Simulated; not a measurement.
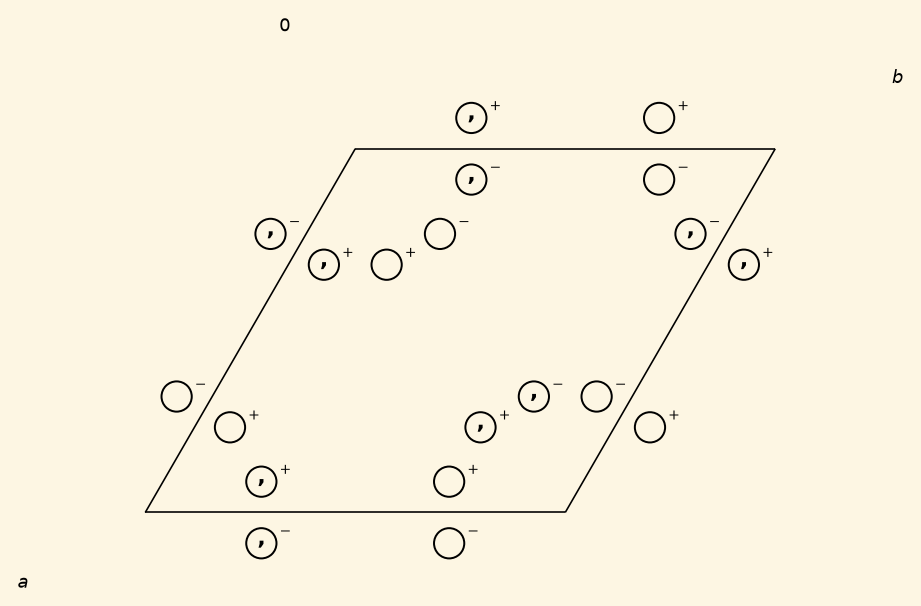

General positions of a space group, projected down c, computed from the operations of a computed or model structure of composition CeF2, which need not be its known form.

A circle is a general position, a comma marks the mirror image, + and − with a fraction give the height (along the projection axis: ½+ is ½ plus the coordinate, − is its negative), and a split circle stands for two positions above each other.

Question: Which space group is it?

Answer: P-3m1, No. 164; primitive trigonal (hexagonal lattice), point group -3m, 12 general positions a cell.

Question: Write the general positions (in any order).

Answer: x, y, z
−x, −y, −z
−y, x−y, z
y, −x+y, −z
−x+y, −x, z
x−y, x, −z
y, x, −z
−y, −x, z
x−y, −y, −z
−x+y, y, z
−x, −x+y, −z
x, x−y, z

Cost: the PBEsol fixed-volume relaxation behind this (3 atoms in its input) took 12 s of wall time on 4 threads (processor not recorded). The program was a development build.
